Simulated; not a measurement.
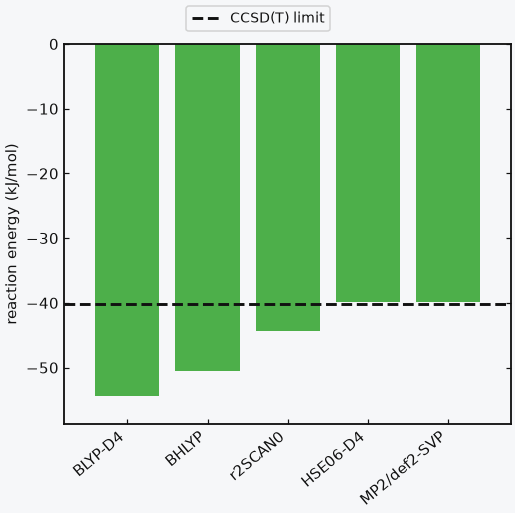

Electronic reaction energy of CH₆NSb ([CH3][SbH][NH2]) + H₂O (O) → SbNH₄O ([NH2][SbH][OH]) + CH₄ (C) (SMILES in brackets) at several levels (functionals in def2-TZVPP unless a basis is named), isolated molecules at PBE0-D4 triple-zeta geometries, minima by their frequencies, no zero-point or thermal terms. The line is frozen-core CCSD(T) at the basis limit (MP2 extrapolated from triple and quadruple zeta, plus CCSD(T) less MP2 in a smaller set). No dispersion term is added to BHLYP and r2SCAN0. The distance of MP2/def2-SVP to the limit includes basis error. Core potentials past Kr.

What do zero-point energy and temperature add?

Zero-point change 0.4 kJ/mol; at 298.15 K and 1 bar the CCSD(T) limit plus thermal terms gives an enthalpy of reaction of −40.3 and a free energy of −37.5 kJ/mol (harmonic PBE0-D4 modes, ideal gas).

Which level comes closest to the line (CCSD(T) limit), and which misses most?

Closest HSE06-D4 (−39.9 kJ/mol), against −40.1 kJ/mol; farthest BLYP-D4 (−54.3 kJ/mol).

Caveats: outer-core shells are correlated without core-valence functions, which makes the correlated values less sure; spin-orbit coupling is left out, and with Sb it can shift these values.
